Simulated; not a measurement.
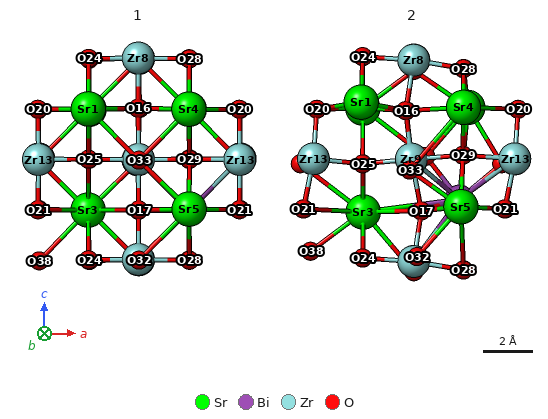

Two geometries of a defect cell of composition Sr$_{6}$BiZr$_{8}$O$_{24}$, drawn at one scale. One is the start of a relaxation, the other its converged end. Style: ball-and-stick. Shown: the atoms within 5.8 Å of the atom that moves most (axes of the cell of the calculation), along the b axis.

The calculation used an electronic-structure code, DFT, PBEsol, PAW, plane waves. Settings: plane-wave cutoff 420 eV; k-point mesh 1 × 1 × 1; mesh shifted by (0.25, 0.25, 0.25); collinear spin; atoms relaxed in a fixed cell; force threshold 0.03 eV/Å; at most 80 steps.

Question: Which of the two is the end point?

Answer: Structure 2 is the relaxed one. After 15 accepted moves (16 points after the start) the energy has fallen by 3.683 eV per cell of the calculation. The largest force component goes from 1.3 to 0.025 eV/Å. The line search rejected the trial step at point 12 of the run, counted from 0. The largest moves, 0.56 Å, are those of O atoms. Largest moves by element: O 0.56 Å, Bi 0.49 Å, Sr 0.28 Å, Zr 0.11 Å. The cell doesn't change. Some distances before and after: O–Sr 2.906 → 3.601 Å, Bi–O 2.907 → 2.236 Å, Bi–O 2.910 → 2.263 Å, Bi–O 2.923 → 2.292 Å. Among the angles between lasting bonds that change: Zr–O–Zr 178.7° → 147.0°, Zr–O–Zr 179.3° → 148.7°, Zr–O–Zr 177.3° → 148.2°.

Limits of the set-up: the periodic images lie only 8.3 Å apart, so the values are limited by the cell's size.

Timing: the PBEsol relaxation behind this (39 atoms in its input) took 2.6 min on 8 threads of Intel Xeon Platinum 8488C. The command was `dft run in.yaml --threads 8 --pin off --max-ram 13300MiB --runs-dir r --events-out ev --progress --plain`. The host was shared, and the program was a development build.
